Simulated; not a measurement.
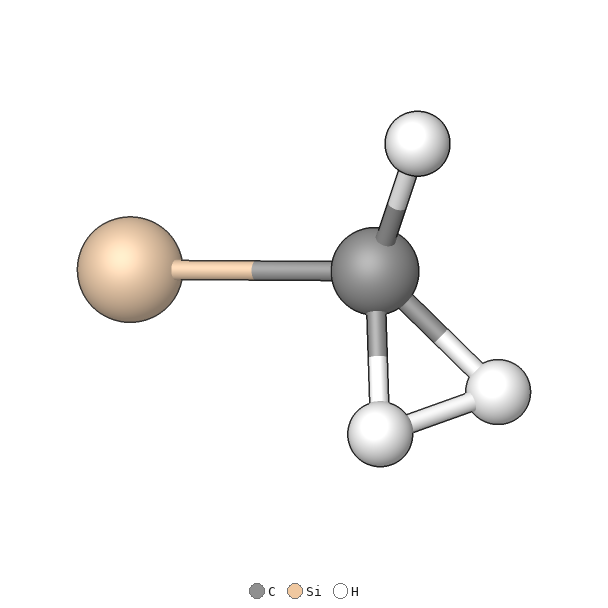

The structure as it stands in the input.

Input file:

```yaml
crystal:
  periodic: [false, false, false]
  atoms:
    - {symbol: C, position_ang: [-0.263945, -0.526481, -0.027963]}
    - {symbol: Si, position_ang: [0.795794, 0.684645, -0.743361]}
    - {symbol: H, position_ang: [-0.780040, -0.449675, 0.931578]}
    - {symbol: H, position_ang: [-0.466050, -1.468785, -0.543621]}
    - {symbol: H, position_ang: [0.078180, -0.461668, 0.973211]}
basis:
  gaussian: {orbitals: def2-SVPD}
total_charge: -1
hamiltonian: {xc: pbe, dispersion: d4}
relax: {f_tol: 0.03, max_steps: 250}
```

It was started with:

```sh
dft run in.yaml --threads 2 --pin off --events-out ev --progress --plain --max-ram 4352MiB
```

What the program printed (its end):

```
mean field -8951.62458747 eV, -328.9661359603 hartree, gradient 8.2e-6 eV, S^2 0.000000; 5 other end points of the search recorded, 0 dependent functions left out
the calculation of the forces begins
reference -8951.62462260 eV, -328.9661372513 hartree; 12, 12 occupied and 56, 56 virtual orbitals, 589 factors
Total energy: -8951.71973791 eV, -328.9696326746 hartree
Atom 0 at    -0.268250    -0.536004     0.130766 Å, force    -0.014143    -0.017373     0.007610 eV/Å
Atom 1 at     0.791152     0.851759    -0.768677 Å, force     0.015240     0.016305    -0.012116 eV/Å
Atom 2 at    -1.193640    -0.254089     0.698502 Å, force     0.013970    -0.006683     0.005917 eV/Å
Atom 3 at    -0.469063    -1.510986    -0.385525 Å, force    -0.000237     0.000631    -0.002178 eV/Å
Atom 4 at     0.503741    -0.772644     0.914779 Å, force    -0.014830     0.007119     0.000767 eV/Å
Dipole moment:    -0.378652    -0.484424     0.308034 e Å
```

Run time: the run behind this (5 atoms in its input) took 8.5 s on 2 threads of Arm Neoverse V1. The host was shared, so the time is rough. The program was a development build.
